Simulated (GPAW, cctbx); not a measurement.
# Convergence of structure factors with the k-point mesh: WBr₃

WBr₃, hexagonal, space group P6₃/mcm (No. 193), a = 7.921 Å and c = 5.239 Å. Three structure factors of the conventional cell, by PBE in GPAW, with meshes from 1 × 1 × 2 to 3 × 3 × 4 at a cutoff of 450 eV. The cell and the atoms were relaxed with PBE first.

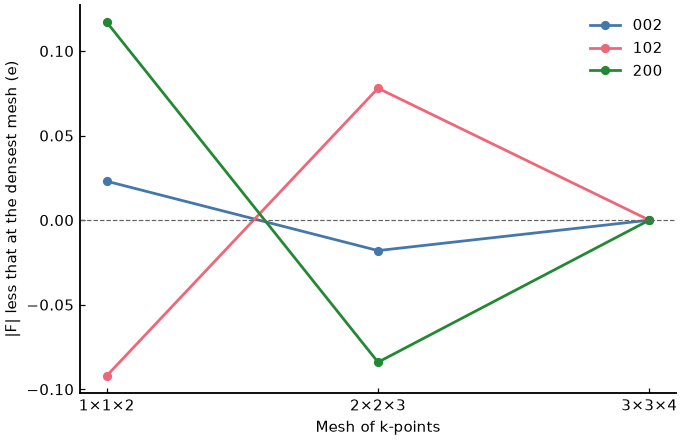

At 1 × 1 × 2 the worst of the three is off by 0.117 e from the last run. At 2 × 2 × 3, the last step before it, the difference is 0.084 e at most. Bonding changes these structure factors by 0.80, 0.50 and 0.28 e.

Unless a measurement is named, the values are calculated.

Run times and hardware (WBr3), on shared hosts:

| program | run | level | atoms | k-mesh | cutoff | hardware | runs | wall time |
| --- | --- | --- | --- | --- | --- | --- | --- | --- |
| GPAW | SCF and density | PBE | 8 | 4×3×3 | 450 eV | 4 MPI ranks of AMD EPYC 9B14 (Zen 4) | 1 | 18 s |
| cctbx | structure factors | – | – | – | – | 1 thread of AMD EPYC 9B14 (Zen 4) | 3 | 0.25 to 0.27 s each |
| GPAW | SCF and density | PBE | 8 | 2×1×1 | 450 eV | 4 MPI ranks of AMD EPYC 9B14 (Zen 4) | 1 | 10 s |
| GPAW | SCF and density | PBE | 8 | 3×2×2 | 450 eV | 4 MPI ranks of AMD EPYC 9B14 (Zen 4) | 1 | 13 s |

Each time is that of one step. Some steps read the files of earlier runs, which need not all be listed here.
